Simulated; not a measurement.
Strength of the C–C bond: C6H10 → C4H9 + C2H

Species: C6H10 `C#CC(C)(C)C`, singlet; C4H9 (tert-butyl radical) `C[C](C)C`, doublet; C2H `[C]#C`, doublet. 

Shapes, held fixed at every level: PBE0-D4/def2-TZVP. Programs: an electronic-structure code. The zero-point and thermal change to 298 K, harmonic and unscaled (PBE0-D4/def2-TZVP), is -17.7 kJ/mol.

| level | kind | ΔH(298 K) (kJ/mol) |
| --- | --- | --- |
| HF/def2-TZVPP | Hartree–Fock | +358.0 |
| PBE-D4/def2-TZVPP | GGA | +503.5 |
| r2SCAN-D4/def2-TZVPP | meta-GGA | +478.4 |
| BHLYP-D4/def2-TZVPP | global hybrid | +492.8 |
| r2SCAN0-D4/def2-TZVPP | global hybrid | +478.9 |
| wB97M-V/def2-TZVPP | range-separated hybrid | +523.1 |
| B2PLYP/def2-TZVPP | double hybrid | +502.3 |

B2PLYP/def2-TZVPP gives ΔH(298 K) = +502.3 kJ/mol; the levels span +358.0 to +523.1. The median of the levels is +492.8. Hartree–Fock misses the correlation of the pair that is broken and comes out low. No measured value is set beside it here. Spin contamination: C2H (⟨S²⟩ up to 1.11). Open shells run unrestricted unless RO is named.

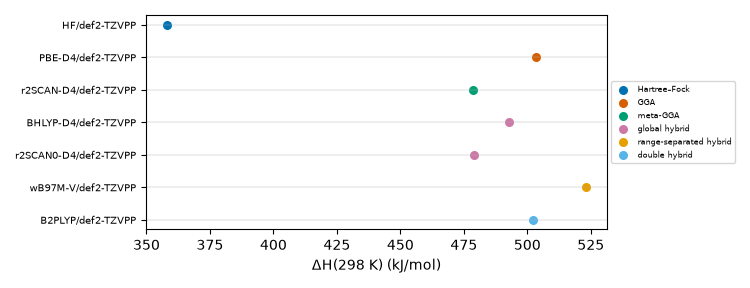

The values of the table, level by level.

Run times: 24 timed runs behind this (inputs of 3 to 16 atoms) took 1 s to 11 min of wall time each (median 3.8 s), on 2 to 4 threads of AMD EPYC 7R13 or Intel Xeon Platinum 8488C (where recorded), plus one NVIDIA H100 GPU for 8 of the runs. Some hosts and some GPUs were shared, so the times are rough. The program was a development build.
